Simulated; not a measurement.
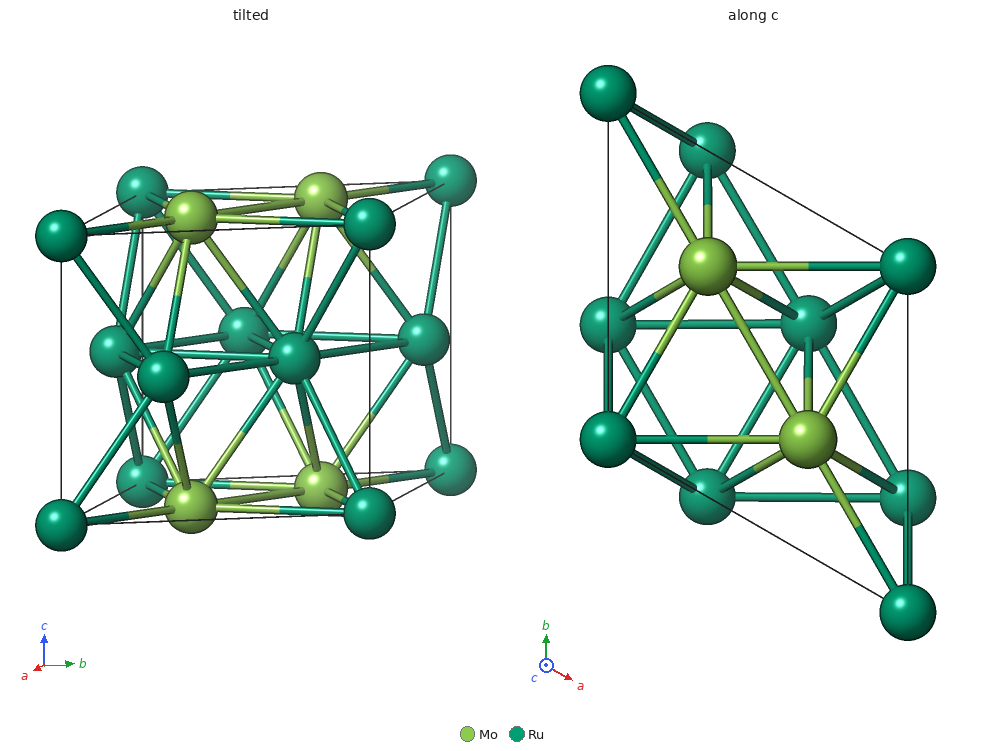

View slightly off an axis and along the c axis, drawn as a ball-and-stick model. One conventional unit cell is framed, with atoms on its boundary repeated.

MoRu$_{2}$, space group P-62m (No. 189), a = 4.781 Å, b = 4.781 Å, c = 4.374 Å, α = 90.00°, β = 90.00°, γ = 120.00°. It goes back to a structure type filled with these elements by a generator (whether the compound takes this form wasn't checked). Earlier steps of the study, as a rule a relaxation of our own, may have changed the cell and positions, so they can lie some per cent off the listed ones. It was the input of a calculation with the program.

This one geometry was computed with an electronic-structure code (DFT, plane waves, PAW) at three levels of theory: PBEsol, PBE and r2SCAN.

Which level gives the highest pressure at this volume, and what does that say about its equilibrium volume?

Answer. Highest: PBE (0.0 GPa), which points to the largest equilibrium volume. Lowest, with the smallest volume: PBEsol (-9.5 GPa). Levels within 0.5 GPa of each other can't be told apart.

How does the band gap change with the level of theory?

Answer. All levels give a metal.

Collect the results in a table.

Answer.
| level | cutoff (eV) | k-mesh of the run's cell | gap (eV) | pressure (GPa) |
| --- | --- | --- | --- | --- |
| PBEsol | 420 | 12×12×8 | metal | -9.5 |
| PBE | 420 | 12×12×8 | metal | 0.0 |
| r2SCAN | 500 | 12×12×8 | metal | -5.2 |

Gaps are taken on the k-mesh, the band path or extra points of each run.

Wall times with 6 atoms in the input: PBE single point, 36 s; PBEsol single point, 36 s; r2SCAN single point, 54 s. They ran on 4 threads of Intel Xeon Platinum 8375C (Ice Lake). Launch command: `dft run input.yaml --threads 4 --pin off --max-ram 8192MiB --backend cpu --events-out ev --progress --plain --runs-dir out`. Each time covers all that its run computed. The hosts were shared with other jobs. The program was a development build.
